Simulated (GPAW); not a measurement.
# CaFe2P2 (I4/mmm): the Fe K absorption edge

What does one-electron theory with a core hole give for the Fe K edge of CaFe2P2 (I4/mmm)?

Program: GPAW 26.7.0. Level of theory: X-ray absorption from dipole matrix elements to empty bands, plane-wave PAW LDA. Results are calculated unless marked as measured.

## 1. The starting structure

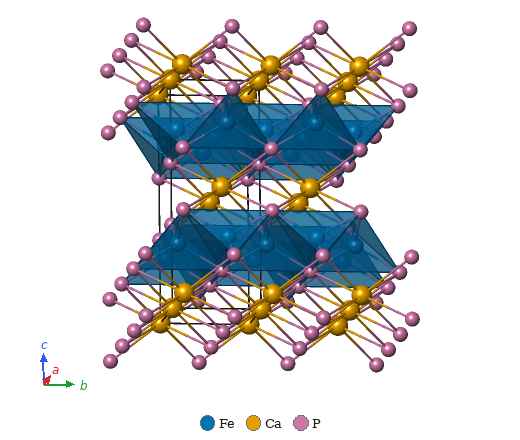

Start, viewed slightly off an axis; iron blue, calcium orange, phosphorus pink. 2×2×1 cells are drawn. This picture shows the conventional cell, with its axes. Some periodic images of atoms are drawn too.

## 2. Ground state of the crystal

A plain self-consistent run shows whether there is a gap and which moments survive; both decide the set-up of the core-hole run.

scf.py reads:

```python
import numpy as np
from ase import Atoms
from ase.parallel import parprint, paropen
from gpaw import GPAW, PW, FermiDirac, Mixer, MixerDif, setup_paths
from gpaw.test import gen
setup_paths.insert(0, '.')
gen('Fe', name='nch1s', xcname='LDA', corehole=(1, 0, 0), write_xml=True)
from gpaw.mpi import world
world.barrier()

atoms = Atoms('Fe2CaP2',
    cell=[[-1.9275, 1.9275, 4.9925],
     [1.9275, -1.9275, 4.9925],
     [1.9275, 1.9275, -4.9925]],
    scaled_positions=[[0.25, 0.75, 0.5],
     [0.75, 0.25, 0.5],
     [0, 0, 0],
     [0.6357, 0.6357, 0],
     [0.3643, 0.3643, 0]],
    magmoms=[4.0, 4.0, 0.0, 0.0, 0.0],
    pbc=True)
atoms.calc = calc = GPAW(legacy_gpaw=True, mode=PW(430, force_complex_dtype=True), xc='LDA', setups={0: 'nch1s'},
    kpts={'size': (6, 6, 6), 'gamma': True}, occupations=FermiDirac(0.05),
    charge=0, mixer=MixerDif(0.05, 8, 50), maxiter=150,
    convergence={'density': 0.0001, 'eigenstates': 1e-6}, txt='scf.txt')
energy = atoms.get_potential_energy() + calc.get_reference_energy()
ef = calc.get_fermi_level()
out = dict(energy=energy, fermi=ef, forces=atoms.get_forces().tolist(), magmoms=atoms.get_magnetic_moments().tolist())
parprint(f'all-electron energy {energy:.4f} eV, Fermi level {ef:.4f} eV')
ev = np.array([[calc.get_eigenvalues(k, s) for k in range(len(calc.get_ibz_k_points()))] for s in range(calc.get_number_of_spins())])
out['homo'], out['lumo'], out['counts'] = ev[ev < ef].max(), ev[ev > ef].min(), sorted(set((ev < ef).sum((0, 2)).tolist()))
out['filled'] = (ev[:, 0] < ef).sum(1).tolist()
import json
with paropen('out.json', 'w') as f:
    json.dump(out, f)
```

Started as:

```
> OMP_NUM_THREADS=1 mpirun -n 2 gpaw python scf.py
```

Numbers of over 12 decimals in the logs are rounded to 6 here.

Output:

```text
Input parameters:
  convergence: {density: 0.0001,
                eigenstates: 1e-06}
  kpts: {gamma: True,
         size: (6, 6, 6)}
  maxiter: 150
  mixer: {backend: pulay,
          beta: 0.05,
          method: difference,
          nmaxold: 8,
          weight: 50}
  mode: {ecut: 430.0,
         force_complex_dtype: True,
         name: pw}
  occupations: {fixmagmom: False,
                name: fermi-dirac,
                width: 0.05}
  setups: {0: nch1s}

Initialize ...

[... PAW data sets ...]

Reference energy: -106127.503208  # eV

Spin-polarized calculation.
Initial magnetic moment: 8.000000

[... convergence settings ...]
Symmetries present (total): 8
  [... symmetry matrices ...]

216 k-points: 6 x 6 x 6 Monkhorst-Pack grid + [1/12,1/12,1/12]
30 k-points in the irreducible part of the Brillouin zone
       k-points in crystal coordinates                weights
   0:     0.00000000    0.00000000    0.00000000          1/216
   1:     0.16666667   -0.16666667    0.00000000          4/216
   2:     0.16666667   -0.16666667    0.16666667          4/216
   3:     0.16666667    0.00000000    0.00000000          8/216
   4:     0.16666667    0.16666667   -0.16666667          2/216
   5:     0.33333333   -0.33333333    0.00000000          4/216
   6:     0.33333333   -0.33333333    0.16666667          8/216
   7:     0.33333333   -0.33333333    0.33333333          4/216
   8:     0.33333333   -0.16666667    0.00000000         16/216
   9:     0.33333333   -0.16666667    0.16666667          8/216
          ...
  29:     0.50000000    0.50000000    0.50000000          1/216

Wave functions: Plane wave expansion
  Cutoff energy: 430.000 eV
  Number of coefficients (min, max): 1474, 1541
  Pulay-stress correction: 0.000000 eV/Ang^3 (de/decut=0.000000)
  Using FFTW library
  Wavefunction extrapolation:
    Improved wavefunction reuse through dual PAW basis

Occupation numbers: Fermi-Dirac:
  width: 0.0500  # eV

Eigensolver
   Davidson(niter=2)

Densities:
  Coarse grid: 28*28*28 grid
  Fine grid: 56*56*56 grid
  Total Charge: 0.000000

Density mixing:
  Method: difference
  Backend: pulay
  Linear mixing parameter: 0.05
  old densities: 8
  Width of damping distribution: 1.1
  Damping of long wavelength oscillations: 50

[... Hamiltonian set-up ...]
Number of atoms: 5
Number of atomic orbitals: 31
Number of bands in calculation: 31
Number of valence electrons: 36
Bands to converge: occupied

... initialized

Initializing position-dependent things.

Density initialized from atomic densities
Creating initial wave functions:
  31 bands from LCAO basis set

       P

       P Fe
            Fe

       Ca

Atomic positions and initial magnetic moments

Positions:
   0 Fe     1.927500    0.000000    2.496250    ( 0.0000,  0.0000,  4.0000)
   1 Fe     0.000000    1.927500    2.496250    ( 0.0000,  0.0000,  4.0000)
   2 Ca     0.000000    0.000000    0.000000    ( 0.0000,  0.0000,  0.0000)
   3 P     -0.000000    0.000000    6.347465    ( 0.0000,  0.0000,  0.0000)
   4 P     -0.000000    0.000000    3.637535    ( 0.0000,  0.0000,  0.0000)

Unit cell:
           periodic     x           y           z      points  spacing
  1. axis:    yes   -1.927500    1.927500    4.992500    28     0.1284
  2. axis:    yes    1.927500   -1.927500    4.992500    28     0.1284
  3. axis:    yes    1.927500    1.927500   -4.992500    28     0.0974

  Lengths:   5.688196   5.688196   5.688196
  Angles:  140.385173 140.385173  57.268933

Effective grid spacing dv^(1/3) = 0.1501

iter:   1   -37.018754                   +8.0210
iter:   2   -38.559643   -0.02  -1.23    +5.3217
iter:   3   -39.233549   -0.49  -1.25    +1.8990
iter:   4   -39.483523   -1.46  -1.37    +0.7536
iter:   5   -39.372076   -1.71  -1.38    +0.2752
iter:   6   -39.417511   -2.14  -1.69    +0.1461
iter:   7   -39.444755   -2.08  -1.78    +0.0483
iter:   8   -39.396789   -2.54  -2.04    +0.0508
iter:   9   -39.401909   -2.87  -2.56    +0.0347
iter:  10   -39.396103c  -3.33  -2.30    +0.0064
iter:  11   -39.396692c  -3.79  -2.71    +0.0035
iter:  12   -39.395260c  -4.08  -2.75    +0.0023
iter:  13   -39.395201c  -4.50  -3.07    +0.0012
iter:  14   -39.395252c  -4.87  -3.61    +0.0000
iter:  15   -39.395191c  -5.20  -3.59    +0.0001
iter:  16   -39.395199c  -5.58  -4.36c   +0.0001
iter:  17   -39.395199c  -5.80  -4.65c   +0.0001
iter:  18   -39.395201c  -6.00  -4.65c   +0.0000
iter:  19   -39.395200c  -6.21c -4.59c   +0.0000

Converged after 19 iterations.

Dipole moment: (0.000000, -0.000000, -0.000000) |e|*Ang

Total magnetic moment: (0.000000, 0.000000, 0.000019)
Local magnetic moments:
   0 Fe ( 0.000000,  0.000000,  0.000023)
   1 Fe ( 0.000000,  0.000000,  0.000023)
   2 Ca ( 0.000000,  0.000000, -0.000002)
   3 P  ( 0.000000,  0.000000, -0.000000)
   4 P  ( 0.000000,  0.000000, -0.000000)

Energy contributions relative to reference atoms: (reference = -106127.503208)

Kinetic:        +18.312743
Potential:      -12.304047
External:        +0.000000
XC:             -44.999722
Entropy (-ST):   -0.020236
Local:           -0.394056
SIC:             +0.000000
--------------------------
Free energy:    -39.405318
Extrapolated:   -39.395200

Spin contamination: 0.000043 electrons
Showing only first 2 kpts
                      Up                     Down
 Kpt  Band  Eigenvalues  Occupancy  Eigenvalues  Occupancy
  0    16      8.53488    0.94848      8.53489    0.94847
  0    17      8.53488    0.94848      8.53489    0.94846
  0    18      9.25445    0.00001      9.25446    0.00001
  0    19      9.45412    0.00000      9.45412    0.00000

  1    16      8.19732    0.99994      8.19733    0.99994
  1    17      8.21424    0.99991      8.21426    0.99991
  1    18      8.94402    0.00512      8.94402    0.00512
  1    19      9.48790    0.00000      9.48791    0.00000

Fermi level: 8.68052

No gap
No difference between direct/indirect transitions

Forces in eV/Ang:
  0 Fe    0.00000    0.00000    0.00000
  1 Fe    0.00000    0.00000   -0.00000
  2 Ca    0.00000    0.00000   -0.00000
  3 P     0.00000    0.00000    1.23075
  4 P     0.00000    0.00000   -1.23075
Scalar-relativistic atomic LDA calculation for Fe (Iron, Z=26)
Core hole in 1s state (1s occupation: 2.0)
600 radial gridpoints.
|------------------------------------------------|
|------------------------------------------------|
[... the atom generator's iteration count ...]

Energy contributions:
-------------------------
Kinetic:    +1284.264080
XC:           -53.235167
Potential:  -2501.009771
-------------------------
Total:      -1269.980858

state      eigenvalue         ekin         rmax
-----------------------------------------------
1s^2.0 :  -256.537163   333.052433        0.038
2s^2.0 :   -30.049693    60.753742        0.223
2p^6.0 :   -25.651450    59.336601        0.180
3s^2.0 :    -3.435663    13.232265        0.701
3p^6.0 :    -2.202535    11.546501        0.712
3d^6.0 :    -0.284898     7.086297        0.707
4s^2.0 :    -0.201423     1.185406        2.391
4p^0.0 :    -0.052601     0.544936        3.296
-----------------------------------------------
(units: Bohr and Hartree)

Generating PAW setup
Kinetic energy of the core from tauc = 1248.722333274889
Cutoffs:
rc(s)=2.200
rc(p)=2.000
rc(d)=2.000
rc(vbar)=1.800
rc(comp)=2.000
rc(nct)=2.200

Kinetic energy of the core states: 1239.375486
Charge: 0.0
Core electrons: 18.0
Valence electrons: 8.0
Pseudo-core charge: 0.898909
Shape function alpha=2.500
Pseudo-electron charge 4.996357
state    eigenvalue         norm
--------------------------------
4s(2) :    -0.201423     1.027602
*s    :     0.798577
4p(0) :    -0.052601     0.991270
*p    :     0.947399
3d(6) :    -0.284898     0.340374
*d    :     0.715102
--------------------------------

Diagonalizing with gridspacing h=0.050

state   all-electron     PAW
-------------------------------
4s:      -0.201423    -0.201507
4p:      -0.052601    -0.052622
3d:      -0.284898    -0.285412
*f:                    0.070434
-------------------------------
all-electron energy -106166.8984 eV, Fermi level 8.6805 eV
```

It took 55 s on 2 MPI ranks of Arm Neoverse V2, shared host; peak memory 0.34 GiB.

The mesh shows no gap, so the system is treated as a metal and the core electron is put at the Fermi level (neutral cell).

## 3. Reference energy of the supercell

The photon energy needs a difference of total energies, so the cell and mesh of the coming hole run are first run without a hole.

Changes to scf.py since step 2:

```diff
@@ -10,15 +10,20 @@
 
-atoms = Atoms('Fe2CaP2',
-    cell=[[-1.9275, 1.9275, 4.9925],
-     [1.9275, -1.9275, 4.9925],
-     [1.9275, 1.9275, -4.9925]],
-    scaled_positions=[[0.25, 0.75, 0.5],
-     [0.75, 0.25, 0.5],
+atoms = Atoms('Fe4Ca2P4',
+    cell=[[3.855, -3.855, 0],
+     [3.855, 3.855, 0],
+     [-1.9275, 1.9275, 4.9925]],
+    scaled_positions=[[0.5, 0.25, 0.5],
+     [0, 0.75, 0.5],
+     [0, 0.25, 0.5],
+     [0.5, 0.75, 0.5],
      [0, 0, 0],
-     [0.6357, 0.6357, 0],
-     [0.3643, 0.3643, 0]],
-    magmoms=[4.0, 4.0, 0.0, 0.0, 0.0],
+     [0.5, 0.5, 0],
+     [0.6357, 0, 0.2714],
+     [0.1357, 0.5, 0.2714],
+     [0.3643, 0, 0.7286],
+     [0.8643, 0.5, 0.7286]],
+    magmoms=[4.0, 4.0, 4.0, 4.0, 0.0, 0.0, 0.0, 0.0, 0.0, 0.0],
     pbc=True)
 atoms.calc = calc = GPAW(legacy_gpaw=True, mode=PW(430, force_complex_dtype=True), xc='LDA', setups={0: 'nch1s'},
-    kpts={'size': (6, 6, 6), 'gamma': True}, occupations=FermiDirac(0.05),
+    kpts={'size': (4, 3, 4), 'gamma': True}, occupations=FermiDirac(0.1),
     charge=0, mixer=MixerDif(0.05, 8, 50), maxiter=150,
```

Output:

```text
Input parameters:
  convergence: {density: 0.0001,
                eigenstates: 1e-06}
  kpts: {gamma: True,
         size: (4, 3, 4)}
  maxiter: 150
  mixer: {backend: pulay,
          beta: 0.05,
          method: difference,
          nmaxold: 8,
          weight: 50}
  mode: {ecut: 430.0,
         force_complex_dtype: True,
         name: pw}
  occupations: {fixmagmom: False,
                name: fermi-dirac,
[...]
*s    :     0.798577
4p(0) :    -0.052601     0.991270
*p    :     0.947399
3d(6) :    -0.284898     0.340374
*d    :     0.715102
--------------------------------

Diagonalizing with gridspacing h=0.050

state   all-electron     PAW
-------------------------------
4s:      -0.201423    -0.201507
4p:      -0.052601    -0.052622
3d:      -0.284898    -0.285412
*f:                    0.070434
-------------------------------
all-electron energy -212333.7751 eV, Fermi level 8.7294 eV
[key lines of the parts left out:]
Converged after 18 iterations.
Dipole moment: (-0.000000, -0.000000, 0.000000) |e|*Ang
Free energy:    -78.861377
Fermi level: 8.72945
```

The job ended after 92 s (2 MPI ranks; peak memory 0.38 GiB).

Reference energy: -212333.775 eV with the cores included.

(Part 1 of 3 ends here.)

[Banner, clock and machine lines of the logs are left out without a mark of their own.]

[Logs are printed without paths, hosts, clocks, repeated set-up lines and the standing remarks that a program may print on its own settings, such as how far it seeks lower states.]

[Hosts, paths, dates, database ids (printed as entryN), source tags and the programs' standing remarks are cut or masked in the printed files.]

[Lists of maxima count a maximum above −3 eV only where it reaches 4 % of the highest in the window and stands out from its surroundings by 2 % of it (1.5 % where it reaches 55 %); shoulders and weaker maxima are passed over, and of the rest the first, up to two pre-edge ones and the few strongest are named.]
